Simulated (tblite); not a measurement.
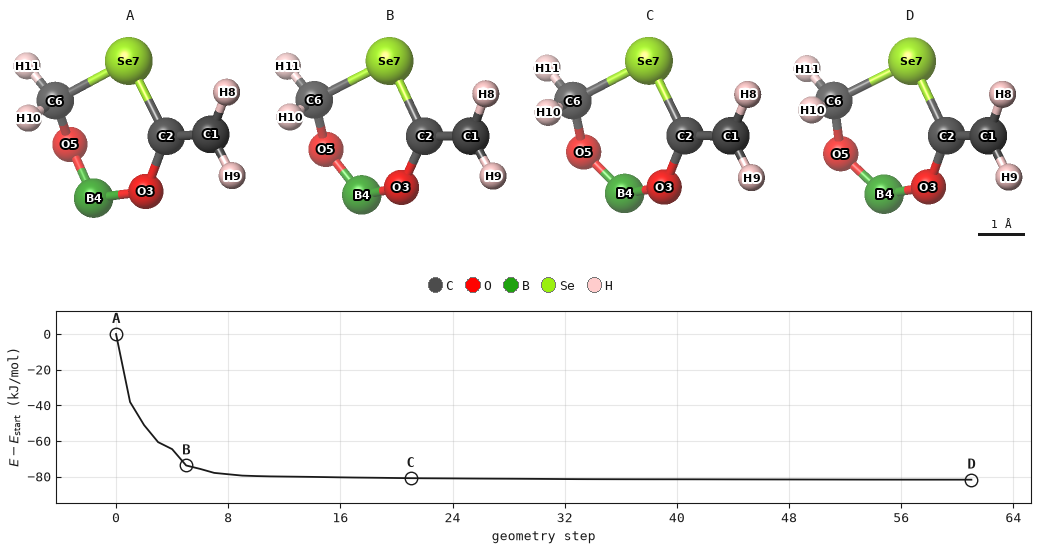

Frames of a relaxation of C3H4BO2Se (multiplicity 2), marked on the history of the run. The picture is a ball-and-stick view, seen at a tilt.

Theory: GFN2-xTB geometry optimisation, gas phase in tblite 0.8.0. 

### Describe the path.

The atom that moves furthest after the best rigid fit is O5 (0.39 Å). By element the largest moves are O 0.39 Å, B 0.30 Å, H 0.24 Å, Se 0.18 Å, C 0.07 Å. Near-neighbour distances that change, for instance: B4–O5 1.477 → 1.345 Å, B4–Se7 3.257 → 3.136 Å, C2–O3 1.392 → 1.355 Å, C6–Se7 1.948 → 1.984 Å. Among the angles between lasting bonds that change: B4–O5–C6 109.0° → 122.4°, O3–B4–O5 119.2° → 125.3°, O3–C2–Se7 121.5° → 116.2°. After 61 geometry steps the energy has fallen by 81.7 kJ/mol. From step 0 to 5: B4 moves most (0.22 Å), energy −73.7 kJ/mol. From step 5 to 21: H10 moves most (0.12 Å), energy −7.13 kJ/mol. From step 21 to 61: O3 moves most (0.17 Å), energy −0.84 kJ/mol.

```tsv
step	E − E(0), kJ/mol
0	0.00
1	-38.12
2	-51.07
3	-60.63
4	-64.55
5	-73.72
6	-75.66
7	-77.88
8	-78.65
9	-79.40
10	-79.67
13	-80.04
15	-80.26
18	-80.57
21	-80.85
23	-80.94
26	-81.08
29	-81.19
31	-81.29
34	-81.42
37	-81.46
40	-81.48
42	-81.50
45	-81.54
48	-81.58
50	-81.61
53	-81.65
56	-81.67
58	-81.68
61	-81.69
```

The GFN2-xTB geometry optimisation behind this (11 atoms in its input) took 0.25 s on one thread of Arm Neoverse V2, with a peak memory of 0.18 GiB. The host was shared with other jobs, which can slow a run.
